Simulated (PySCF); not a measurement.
# Run report: CH9FNSi3, geometry relaxation

System: CH9FNSi3, multiplicity 2.
Method: PBE0-D3(BJ)/def2-SVP geometry optimisation, gas phase (PySCF 2.14.0).

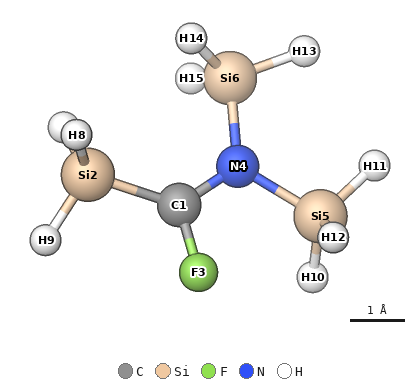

Figure 1. The input geometry (ball-and-stick view, seen at a tilt; atoms are numbered from 1 in the order of the input). Bond lengths as drawn: C–F 1.37 Å, C–N 1.36 Å, C–Si 1.83 Å, H–Si 1.44 to 1.49 Å and N–Si 1.75 to 1.80 Å.

## Input file
```
{"job": {"xc": "PBE0", "basis": "def2-SVP", "d3": "d3bj", "grid": 2, "kind": "geom", "shake": 0.01}, "charge": 0, "multiplicity": 2}
C      0.594945    -0.770386    -0.171516
Si     2.338595    -0.303224     0.101323
F      0.328827    -1.946398    -0.819358
N     -0.530423    -0.012409    -0.065825
Si    -2.025844    -0.816886    -0.676025
Si    -0.506350     1.549392     0.720323
H      2.462976     0.424036     1.375177
H      2.968514     0.556710    -0.943528
H      3.055769    -1.568936     0.151308
H     -2.214370    -2.054404     0.089819
H     -3.101773     0.141958    -0.393378
H     -1.837154    -1.044254    -2.089070
H     -1.854385     2.132320     0.513268
H      0.523915     2.337519     0.075337
H     -0.214166     1.349591     2.146814
```

The first line tells a small driver script what to run in PySCF; the rest is the geometry in Å.

Machine: 1 CPU thread, shared host.

Launched with:
```bash
OMP_NUM_THREADS=1 python <driver script> task.json out
```

## What the program printed
```
step   0  E = -1065.55801910  max force = 0.021386
step   1  E = -1065.56405571  max force = 0.003811
step   2  E = -1065.56426234  max force = 0.004077
step   3  E = -1065.56441415  max force = 0.000840
step   4  E = -1065.56443277  max force = 0.000432
step   5  E = -1065.56444292  max force = 0.000491
step   6  E = -1065.56444730  max force = 0.000296
optimisation converged
```

## Trajectory as extended XYZ (Å, eV, eV/Å), 7 frames, from step=0 to step=6
```
15
Properties=species:S:1:pos:R:3:forces:R:3 step=0 energy=-28995.31058
C     0.5949   -0.7704   -0.1715   -0.1595  -0.4776  -0.1957
Si    2.3386   -0.3032    0.1013    0.3212   0.1354  -0.2624
F     0.3288   -1.9464   -0.8194    0.3373   0.1268   0.0917
N    -0.5304   -0.0124   -0.0658   -1.0997  -0.1490  -0.2656
Si   -2.0258   -0.8169   -0.6760    0.8562   0.4874   0.8400
Si   -0.5063    1.5494    0.7203   -0.6410  -0.4162   0.0466
H     2.4630    0.4240    1.3752   -0.0340   0.2437   0.3855
H     2.9685    0.5567   -0.9435    0.0458   0.1230  -0.1633
H     3.0558   -1.5689    0.1513    0.4403  -0.5756   0.0630
H    -2.2144   -2.0544    0.0898   -0.2633  -0.4013   0.0977
H    -3.1018    0.1420   -0.3934   -0.3403   0.2220  -0.0026
H    -1.8372   -1.0442   -2.0891   -0.1734  -0.2234  -0.9113
H    -1.8544    2.1323    0.5133   -0.0456   0.1197   0.0492
H     0.5239    2.3375    0.0753    0.6520   0.6124  -0.2517
H    -0.2142    1.3496    2.1468    0.1040   0.1728   0.4788
15
Properties=species:S:1:pos:R:3:forces:R:3 step=1 energy=-28995.47485
C     0.5680   -0.7903   -0.1415   -0.0354  -0.0304  -0.1078
Si    2.3416   -0.3296    0.1399    0.1299   0.1401   0.1126
F     0.3926   -1.8909   -0.9193   -0.0929  -0.0627  -0.0154
N    -0.6020   -0.0618   -0.0159    0.1192   0.0287   0.0772
Si   -2.0800   -0.8224   -0.6463   -0.1960  -0.0843  -0.0079
Si   -0.5793    1.4894    0.8400    0.0207   0.0367   0.0148
H     2.3992    0.4507    1.4149    0.0349   0.0038  -0.0276
H     2.9718    0.5042   -0.9410   -0.0296  -0.0185   0.0140
H     3.1101   -1.6021    0.2554   -0.0265   0.0056   0.0169
H    -2.3646   -2.1161    0.0446    0.0113   0.0628   0.0205
H    -3.1699    0.1570   -0.3666    0.0398  -0.0273   0.0298
H    -2.0189   -1.0756   -2.1120    0.0539   0.0582  -0.0297
H    -1.9165    2.1138    0.6493    0.0209  -0.0243  -0.0030
H     0.4976    2.3455    0.2573   -0.0079  -0.0127  -0.0388
H    -0.2867    1.3408    2.2999   -0.0424  -0.0756  -0.0555
15
Properties=species:S:1:pos:R:3:forces:R:3 step=2 energy=-28995.48047
C     0.5762   -0.8103   -0.1536   -0.2097  -0.1094  -0.1395
Si    2.3392   -0.2991    0.1499    0.0272  -0.0500  -0.0282
F     0.3772   -1.9307   -0.8992    0.1458   0.0253   0.0615
N    -0.5965   -0.0871   -0.0309    0.0378   0.1305   0.0968
Si   -2.0996   -0.8132   -0.6497    0.0248  -0.0543  -0.0150
Si   -0.5570    1.4578    0.8284   -0.0179   0.0421   0.0209
H     2.3706    0.5153    1.4029   -0.0051  -0.0135  -0.0151
H     2.9630    0.5188   -0.9441   -0.0051   0.0020  -0.0007
H     3.1287   -1.5528    0.3089    0.0072  -0.0045   0.0149
H    -2.3977   -2.1054    0.0327   -0.0053   0.0114   0.0062
H    -3.1608    0.1834   -0.3351    0.0028  -0.0121   0.0136
H    -2.0488   -1.0340   -2.1222    0.0199   0.0177  -0.0080
H    -1.8888    2.0918    0.6439    0.0047   0.0176   0.0010
H     0.5274    2.3035    0.2443   -0.0155   0.0077  -0.0119
H    -0.2700    1.2747    2.2823   -0.0118  -0.0105   0.0035
15
Properties=species:S:1:pos:R:3:forces:R:3 step=3 energy=-28995.48460
C     0.5687   -0.8034   -0.1495    0.0201   0.0123  -0.0248
Si    2.3416   -0.3122    0.1390   -0.0344  -0.0309  -0.0120
F     0.3764   -1.9329   -0.8820    0.0004   0.0432   0.0349
N    -0.5985   -0.0709   -0.0230    0.0305  -0.0405  -0.0015
Si   -2.0895   -0.8135   -0.6520    0.0056  -0.0002  -0.0194
Si   -0.5698    1.4732    0.8387    0.0134  -0.0153  -0.0056
H     2.3921    0.5180    1.3797   -0.0028   0.0050   0.0047
H     2.9681    0.4829   -0.9694    0.0022   0.0017  -0.0082
H     3.1150   -1.5741    0.3126    0.0063  -0.0022   0.0083
H    -2.3750   -2.1111    0.0234   -0.0086  -0.0026   0.0013
H    -3.1634    0.1671   -0.3345   -0.0184   0.0018   0.0064
H    -2.0204   -1.0190   -2.1265   -0.0012   0.0048   0.0045
H    -1.9022    2.1037    0.6495   -0.0043   0.0095  -0.0047
H     0.5127    2.3249    0.2599   -0.0114   0.0074   0.0001
H    -0.2926    1.2801    2.2926    0.0026   0.0060   0.0159
15
Properties=species:S:1:pos:R:3:forces:R:3 step=4 energy=-28995.48511
C     0.5699   -0.8028   -0.1478    0.0194   0.0174  -0.0105
Si    2.3433   -0.3151    0.1353   -0.0166  -0.0073   0.0001
F     0.3765   -1.9368   -0.8707   -0.0123   0.0021   0.0050
N    -0.5972   -0.0710   -0.0216    0.0034  -0.0222   0.0083
Si   -2.0891   -0.8111   -0.6541    0.0060   0.0085  -0.0048
Si   -0.5707    1.4725    0.8420    0.0021  -0.0069   0.0013
H     2.3953    0.5275    1.3680    0.0010   0.0038   0.0012
H     2.9710    0.4684   -0.9813    0.0020  -0.0037  -0.0026
H     3.1149   -1.5765    0.3225    0.0011   0.0014   0.0040
H    -2.3763   -2.1120    0.0147   -0.0030   0.0000  -0.0010
H    -3.1653    0.1664   -0.3315   -0.0021  -0.0025   0.0022
H    -2.0190   -1.0080   -2.1295    0.0000   0.0006  -0.0002
H    -1.9038    2.1024    0.6511    0.0007   0.0021  -0.0018
H     0.5088    2.3285    0.2646   -0.0045   0.0044  -0.0010
H    -0.2953    1.2803    2.2971    0.0029   0.0023  -0.0002
15
Properties=species:S:1:pos:R:3:forces:R:3 step=5 energy=-28995.48538
C     0.5700   -0.8027   -0.1463    0.0074   0.0206   0.0066
Si    2.3442   -0.3190    0.1298    0.0024   0.0024   0.0032
F     0.3682   -1.9446   -0.8528    0.0032  -0.0252  -0.0150
N    -0.5958   -0.0699   -0.0189   -0.0183   0.0014   0.0203
Si   -2.0867   -0.8071   -0.6576   -0.0021   0.0103   0.0007
Si   -0.5713    1.4724    0.8476   -0.0063   0.0012  -0.0004
H     2.3992    0.5449    1.3478   -0.0010   0.0007  -0.0033
H     2.9755    0.4425   -1.0002    0.0017  -0.0059   0.0012
H     3.1119   -1.5792    0.3406    0.0000   0.0012   0.0001
H    -2.3755   -2.1129    0.0007    0.0002   0.0011  -0.0019
H    -3.1660    0.1652   -0.3282    0.0057   0.0004  -0.0019
H    -2.0130   -0.9915   -2.1345   -0.0018  -0.0034  -0.0018
H    -1.9056    2.1004    0.6576    0.0014  -0.0046   0.0010
H     0.5028    2.3349    0.2703    0.0024   0.0010  -0.0013
H    -0.2947    1.2794    2.3026    0.0052  -0.0011  -0.0075
15
Properties=species:S:1:pos:R:3:forces:R:3 step=6 energy=-28995.48551
C     0.5706   -0.8035   -0.1449   -0.0021   0.0047   0.0041
Si    2.3451   -0.3207    0.1273    0.0095   0.0101   0.0081
F     0.3690   -1.9515   -0.8420   -0.0083  -0.0107  -0.0122
N    -0.5957   -0.0714   -0.0173   -0.0152  -0.0053   0.0137
Si   -2.0881   -0.8027   -0.6597    0.0038   0.0069   0.0001
Si   -0.5709    1.4702    0.8501   -0.0041   0.0111  -0.0003
H     2.4002    0.5583    1.3345    0.0002  -0.0001  -0.0034
H     2.9794    0.4252   -1.0112    0.0007  -0.0053   0.0002
H     3.1109   -1.5791    0.3551   -0.0013  -0.0003  -0.0007
H    -2.3822   -2.1100   -0.0071    0.0030  -0.0009  -0.0012
H    -3.1650    0.1710   -0.3271    0.0053   0.0014  -0.0037
H    -2.0135   -0.9813   -2.1374    0.0002  -0.0055  -0.0011
H    -1.9069    2.0956    0.6645    0.0003  -0.0045   0.0030
H     0.4986    2.3366    0.2700    0.0026  -0.0001  -0.0013
H    -0.2885    1.2760    2.3037    0.0055  -0.0016  -0.0054
```

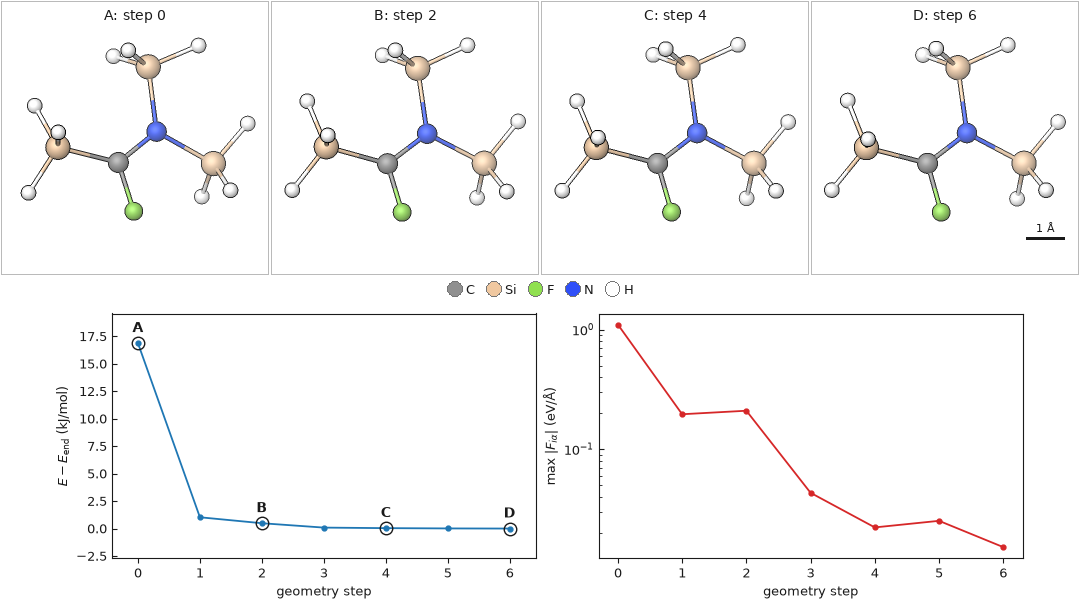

Figure 2. Frames of the relaxation (ball-and-stick view, seen at a tilt) above the curves, on which the letters mark them (steps are counted from 0).

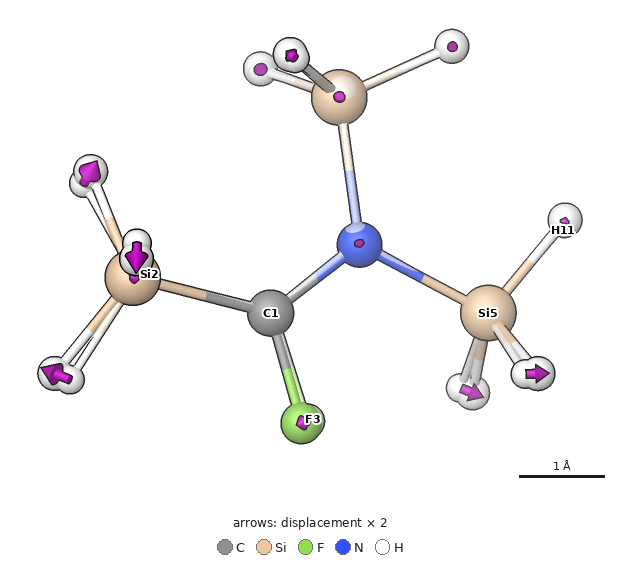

Figure 3. Start (faint) and end (solid) with the displacements as pink arrows, magnified 2 times (ball-and-stick view, seen at a tilt). The two geometries are laid on each other by the best rigid fit. Over 6 geometry steps the energy falls by 16.9 kJ/mol. The largest force component goes from 1.1 to 0.015 eV/Å. The largest moves after the best rigid fit, 0.22 Å, are those of H7 and H9. By element the largest moves are H 0.22 Å, F 0.09 Å, Si 0.06 Å, N 0.05 Å, C 0.03 Å. Distances before and after: Si5–H12 1.444 → 1.490 Å, Si6–H14 1.449 → 1.494 Å, Si2–H9 1.456 → 1.491 Å, C1–Si2 1.826 → 1.859 Å. Among the angles that change: N4–Si5–H12 107.0° → 111.4°, N4–Si5–H10 107.8° → 111.6°, H10–Si5–H12 113.3° → 109.8°. (Atoms are counted from 1 in the order of the input.)

## Summary

```tsv
quantity	value
outcome	converged
total energy	−1065.564447 hartree
⟨S²⟩	0.754
dipole moment	1.32 D
point group	C1
wall time	61 s
peak memory	0.75 GiB
```

Hardware: one thread of AMD EPYC 9R45. The machine was shared with other jobs.
